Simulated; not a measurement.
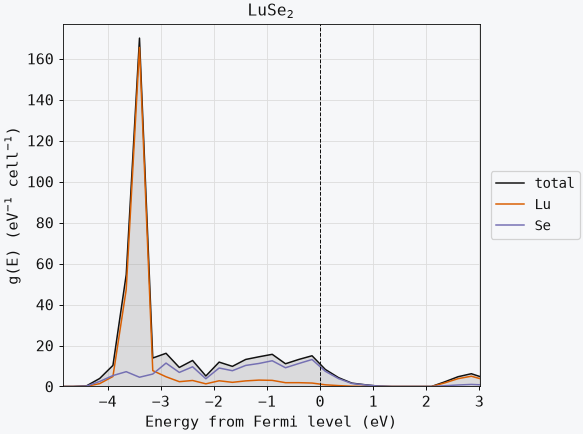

Density of states of LuSe2, space group P-6m2, 12 atoms in the cell, a structure borrowed from another compound. Level of theory: DFT with r2SCAN, PAW plane waves, no spin polarisation, 11×11×2 k mesh, Fermi-Dirac smearing of 0.1 eV. Energies are counted from the Fermi level. The partial curves are projected on Löwdin-orthogonalised atomic shells.

It is a metal. The density of states at the Fermi level isn't well fixed here: it changes fast, and within 0.3 eV it runs from 5.1 to 15 per eV and cell. By projected weight, the states within 0.3 eV of the Fermi level are Se (90 %).

The structure was built from a prototype or by substitution, so it need not be a known phase. The atoms aren't at rest in this cell (largest force 1.1 eV/Å), so the relaxed material can differ. The cell is at 11 GPa in this functional. Spin-orbit coupling is left out, which matters for Lu.

The run behind this (12 atoms in its input) took 11 min of wall time on one thread (processor not recorded). The program was a development build.
